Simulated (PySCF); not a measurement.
## Ac⁺: atomic calculation

System: Ac⁺, configuration 1s2 2s2 2p6 3s2 3p6 3d10 4s2 4p6 4d10 4f14 5s2 5p6 5d10 5f1 6s2 6p6 7s1, multiplicity 3.
Method: unrestricted B3LYP, cc-pVDZ-X2C, spin-free X2C-1e, Gaussian nucleus (PySCF).

## Input file
```python
from pyscf import gto, scf, dft, mp, cc
import basis_set_exchange as bse
mol = gto.M(atom="Ac 0 0 0", charge=1, spin=2, symmetry="D2h",
            basis=gto.basis.parse(bse.get_basis("cc-pVDZ-X2C", elements=["Ac"], fmt="nwchem")),
            nucmod="G")
mf = dft.UKS(mol, xc="B3LYP").sfx2c1e()
mf.irrep_nelec = {'Ag': (13, 12), 'B1g': (3, 3), 'B2g': (3, 3), 'B3g': (3, 3), 'Au': (1, 1), 'B1u': (7, 7), 'B2u': (8, 7), 'B3u': (7, 7)}
mf.kernel()
```

The script is an equivalent of what the driver set up; the driver started from orbitals of its own, so the log can be shorter than this script's would be, and it computed the properties (radii, ⟨L²⟩, response) afterwards. It held the occupations shell by shell, which the script's counts by irreducible representation don't always enforce.

## Log (extracts)
```
damping factor = 0
level_shift factor = 0
DIIS = <class 'pyscf.scf.diis.CDIIS'>
diis_start_cycle = 1
diis_space = 10
diis_damp = 0
SCF conv_tol = 1e-09
SCF conv_tol_grad = None
number electrons alpha = 45  beta = 43
XC functionals = B3LYP
    P. J. Stephens, F. J. Devlin, C. F. Chabalowski, and M. J. Frisch.,  J. Phys. Chem. 98, 11623 (1994)
cycle= 1 E= -25708.4202490539  delta_E= -0.0092  |g|= 0.0283  |ddm|= 0.875
cycle= 2 E= -25708.4205318222  delta_E= -0.000283  |g|= 0.015  |ddm|= 0.0999
cycle= 3 E= -25708.4206043453  delta_E= -7.25e-05  |g|= 0.00318  |ddm|= 0.0378
cycle= 4 E= -25708.4206090485  delta_E= -4.7e-06  |g|= 0.000463  |ddm|= 0.0105
cycle= 5 E= -25708.4206148562  delta_E= -5.81e-06  |g|= 0.000663  |ddm|= 0.016
cycle= 6 E= -25708.4206116093  delta_E= 3.25e-06  |g|= 0.000393  |ddm|= 0.0186
cycle= 7 E= -25708.4206101703  delta_E= 1.44e-06  |g|= 4.06e-05  |ddm|= 0.0079
cycle= 8 E= -25708.4206101848  delta_E= -1.45e-08  |g|= 7.15e-06  |ddm|= 0.00144
cycle= 9 E= -25708.4206101849  delta_E= -6.91e-11  |g|= 2.6e-06  |ddm|= 5.63e-05
converged SCF energy = -25708.4206101849  <S^2> = 2.0006675  2S+1 = 3.000445
```

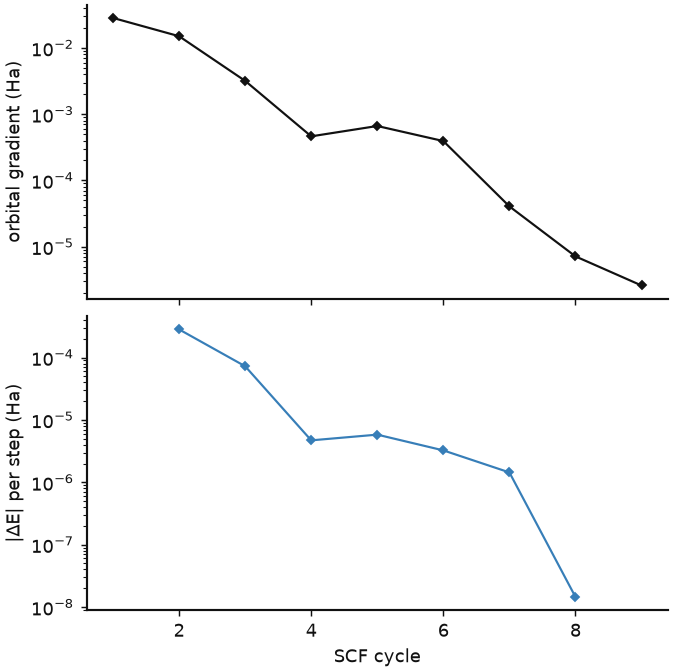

*Convergence: orbital gradient and change of the energy from step to step (the smallest changes aren't drawn) against the SCF cycle.*

The residual falls almost steadily, with no more than small rises or pauses. It goes from 0.028 to 2.6×10⁻⁶ in 9 steps.

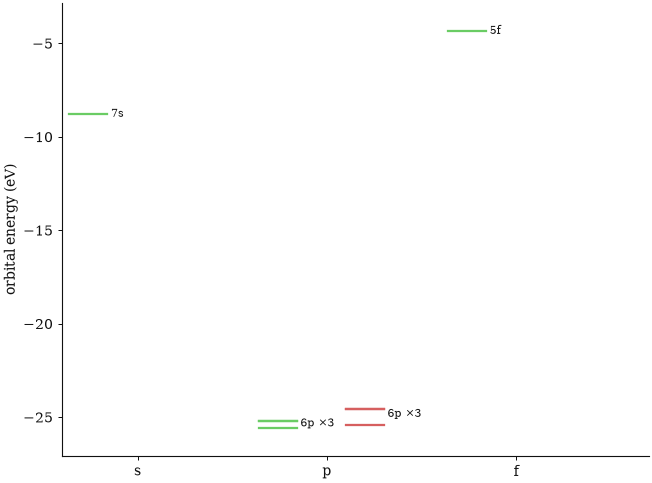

*Orbital energies of the mean field, from the top down to −25.6 eV, by angular momentum, α spin at the left of each column and β at the right; ×n counts the orbitals under one label. Empty levels that the record names by l alone aren't drawn.*

The highest filled orbital is 5f α at −4.32 eV, the lowest empty one s β at −7.26 eV.

## Key numbers

```tsv
quantity	value
outcome	converged
total energy	−25708.4206 hartree
⟨S²⟩	2.001
⟨L²⟩	12.04
SCF iterations	9
hardware	1 CPU thread, shared host
CPU time	10 s (integrals apart)
```

## Notes

The driver held the occupations shell by shell, and empty d and p levels lie below the filled 5f. The script shown fixes the counts by irreducible representation only, so by itself it can fall to another configuration. This is not the ground configuration of the species.
